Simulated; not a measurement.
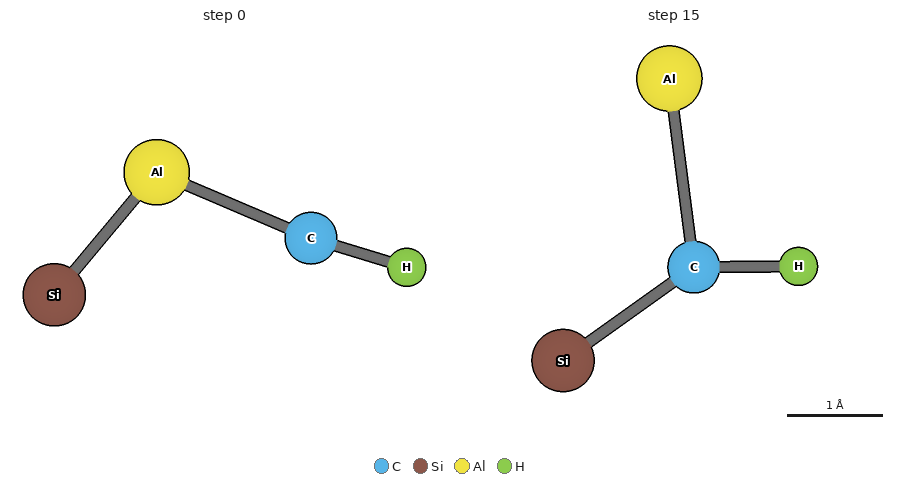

The structure of CHAlSi before (left) and after (right) a relaxation, at one scale.

The picture is a ball-and-stick view, seen face on.

Theory: RKS PBE-D4/def2-SVP.

The input:
```yaml
crystal:
  periodic: [false, false, false]
  atoms:
    - {symbol: C, position_ang: [-0.259196, 0.219887, -0.631628]}
    - {symbol: Si, position_ang: [0.741677, -0.868676, 1.726153]}
    - {symbol: Al, position_ang: [0.297250, 0.598364, 1.012938]}
    - {symbol: H, position_ang: [-0.609733, 0.105771, -1.625460]}
basis:
  gaussian: {orbitals: def2-SVP}
hamiltonian: {xc: pbe, dispersion: d4}
relax: {f_tol: 0.03, max_steps: 250}
```

Run as
```bash
dft run in.yaml --threads 2 --pin off --events-out ev --progress --plain --max-ram 4352MiB
```

> Summarise the run.

Al3 moves most after the best rigid fit: 1.20 Å. By element the largest moves are Al 1.20 Å, Si 0.94 Å, C 0.77 Å, H 0.61 Å. Among the contacts that change: Si2–Al3 1.691 → 3.191 Å, C1–Si2 2.783 → 1.701 Å, C1–Al3 1.777 → 2.014 Å, C1–H4 1.060 → 1.109 Å. New bonds form, among them: C1–Si2 (2.78 → 1.70 Å). Bonds break, among them: Si2–Al3 (1.69 → 3.19 Å). Among the angles between lasting bonds that change: Al3–C1–H4 173.8° → 97.0°. After 15 geometry steps the energy has fallen by 7.982 eV. The largest force component goes from 20 to 0.03 eV/Å. Cost: 15 s on 2 threads of Arm Neoverse V1, on a shared host.
